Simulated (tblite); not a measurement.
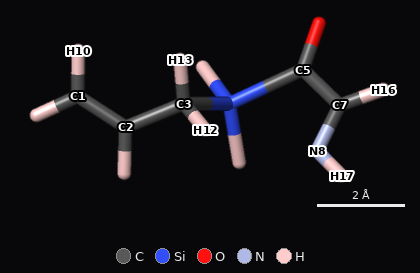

Figure 1. The input geometry (stick view, seen at a tilt; atoms are numbered from 1 in the order of the input).

Run report: C5H9NOSi, relaxed scan

System: C5H9NOSi.
Method: GFN2-xTB relaxed scan under a harmonic restraint, gas phase (tblite 0.8.0).

## Input
```
{"job": {"xc": "GFN2-xTB", "basis": "xTB", "coordinate": [["d", [3, 2], 1], ["d", [3, 0], -1]], "kind": "drive"}, "charge": 0, "multiplicity": 1}
C      3.203447     0.154529    -0.213052
C      2.109233    -0.543829     0.031913
C      0.730912    -0.106436    -0.311444
Si    -0.229671     0.368557     1.271271
C     -1.972294     1.002525     0.767374
O     -2.343418     2.150141     0.868092
C     -2.864686    -0.059992     0.219856
N     -2.343304    -1.195796     0.099140
H      4.181988    -0.196801     0.065655
H      3.163886     1.110116    -0.710234
H      2.176974    -1.497984     0.537170
H      0.199859    -0.917250    -0.810878
H      0.771145     0.743805    -0.994284
H     -0.394051    -0.769024     2.174848
H      0.433924     1.487954     1.946917
H     -3.894614     0.217944    -0.031458
H     -2.936327    -1.936427    -0.271336
```

The first line tells a small driver script what to run in tblite; the rest is the geometry in Å.

Machine: 1 CPU thread, shared host.

Launched with:
```bash
OMP_NUM_THREADS=1 python <driver script> task.json out
```

## Log
```
point  coordinate     E/eV
  0     -1.688     -650.41488
  1     -1.539     -650.39382
  2     -1.390     -650.36108
  3     -1.245     -650.31166
  4     -1.092     -650.28107
  5     -0.959     -650.20732
  6     -0.828     -650.07020
  7     -0.697     -649.87658
  8     -0.556     -649.62534
  9     -0.411     -649.32959
 10     -0.224     -649.01426
 11     -0.022     -648.85173
```

## Summary

| quantity | value |
| --- | --- |
| outcome | converged |
| wall time | 4 s |
| peak memory | 0.2 GiB |

Hardware used: one thread of Arm Neoverse V1. The machine was shared with other jobs.
